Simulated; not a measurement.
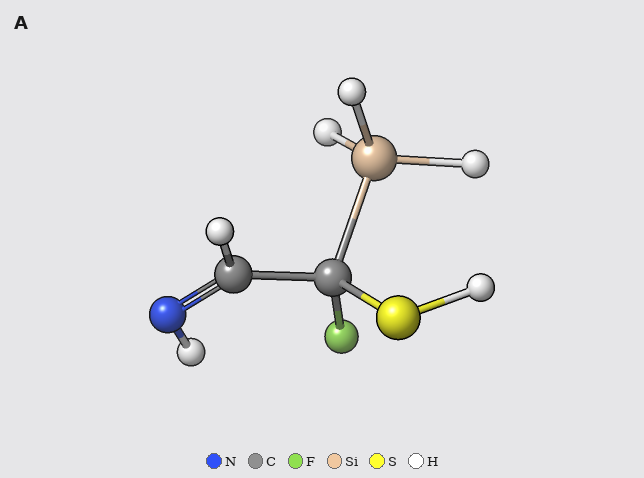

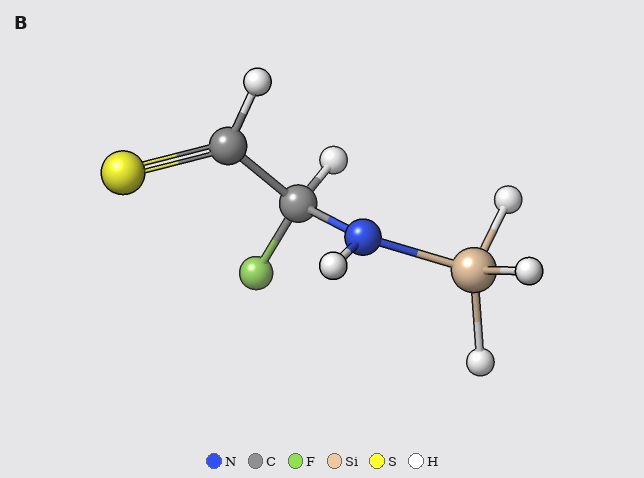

2 stationary structures of one formula. Geometries: PBE0-D4/def2-TZVP. Electronic energies: CCSD(T)/CBS (MP2 limit from def2-TZVPP and def2-QZVPP plus CCSD(T) − MP2), without zero-point energy. No frequency run is at hand to confirm each as a minimum. Each is one conformer, not always the lowest.

Are they conformers, stereoisomers or constitutional isomers?

They are constitutional isomers of C2H6FNSSi: A `[H]/N=C\[C@@](F)([SiH3])S`, B `F[C@@H](C=S)N[SiH3]`.

Which is lowest in energy, and by how much?

B is lowest; A lies 14.5 kcal/mol above it.
